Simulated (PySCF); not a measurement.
**C4H8F2Si: density, localisation and related maps**

```yaml
atoms:
  - { symbol: F, position_ang: [-1.5350, 0.3762, 1.2399] }
  - { symbol: C, position_ang: [-1.2033, 0.4036, -0.1019] }
  - { symbol: C, position_ang: [-0.7205, -0.9845, -0.5069] }
  - { symbol: C, position_ang: [0.5732, -1.2837, 0.2658] }
  - { symbol: Si, position_ang: [1.4496, 0.3984, 0.4962] }
  - { symbol: C, position_ang: [-0.0231, 1.3503, -0.3038] }
  - { symbol: F, position_ang: [-0.2801, 2.5960, 0.2309] }
  - { symbol: H, position_ang: [-2.1105, 0.7222, -0.6295] }
  - { symbol: H, position_ang: [-1.4915, -1.7259, -0.2931] }
  - { symbol: H, position_ang: [-0.5358, -0.9801, -1.5818] }
  - { symbol: H, position_ang: [0.3189, -1.7087, 1.2367] }
  - { symbol: H, position_ang: [1.1653, -2.0311, -0.2582] }
  - { symbol: H, position_ang: [1.6269, 0.8029, 1.8852] }
  - { symbol: H, position_ang: [2.6532, 0.5594, -0.3217] }
  - { symbol: H, position_ang: [0.1081, 1.5131, -1.3799] }
```

Geometry: GFN2-xTB.

Level of theory: PBE0/pcSseg-1, SCF density, gas phase, non-relativistic (PySCF 2.14.0).

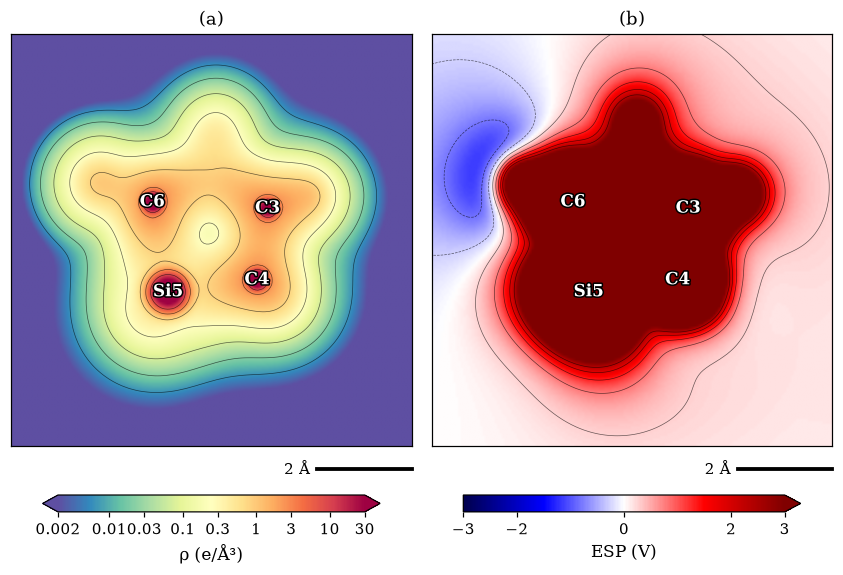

Figure 1. (a) total electron density; (b) electrostatic potential on the plane of atoms C4, Si5 and C6.

### Read the bonding off the picture.

- The section cuts through C and Si sites.
- C–C (1.54 Å): ρ is about 1.6 e/Å³ halfway.
- C–Si (1.91 Å): ρ at the midpoint is about 0.91 e/Å³.
- In this plane, outside the dense part of the molecule, the potential is most negative (−1.1 V) near F7, which lies off the plane.

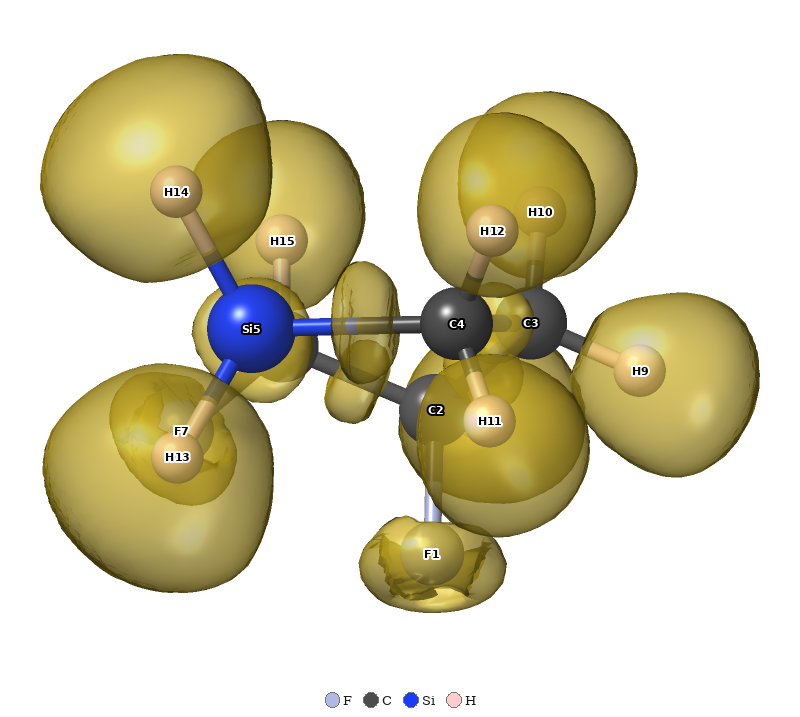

Figure 2. Isosurface of the ELF at 0.85 (yellow), seen from one side. Core shells and regions of very low density are left out.

### Describe the localisation domains.

The ELF exceeds this value in three regions between bonded C–C atoms (shared pairs), two regions between bonded C–Si atoms (shared pairs), eight regions around hydrogen nuclei and two regions wrapped around F (its lone pairs, merged into a ring or cap). Profiles from the grid: C–F (1.38 Å): the ELF peaks at about 0.85 between the atoms; a shared but strongly polarised pair. C–C (1.52 Å): the ELF peaks at about 0.95 between the atoms: a covalent bond.

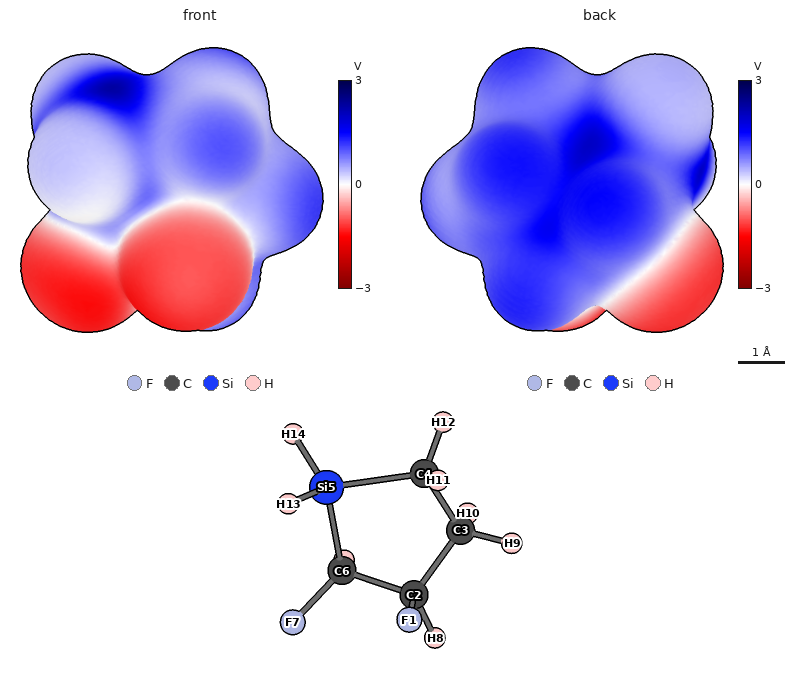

Figure 3. The electrostatic potential painted on the density surface at 0.004 e/bohr³, seen from the front and from behind; the colour scale runs from red (negative) to blue (positive). The bare structure is drawn below in the same view.

### Describe the electrostatic potential map.

The most negative region (about −1.4 V, or −32 kcal/mol for a unit charge) lies over F1 and F7, the most positive (about +2.0 V, or +46 kcal/mol for a unit charge) over Si5.

Cost: the PBE0/pcSseg-1 NMR shielding run behind this (15 atoms in its input) needed 48 s on one thread of Arm Neoverse N1, with a peak memory of 0.75 GiB. The host was shared, so the time is rough.
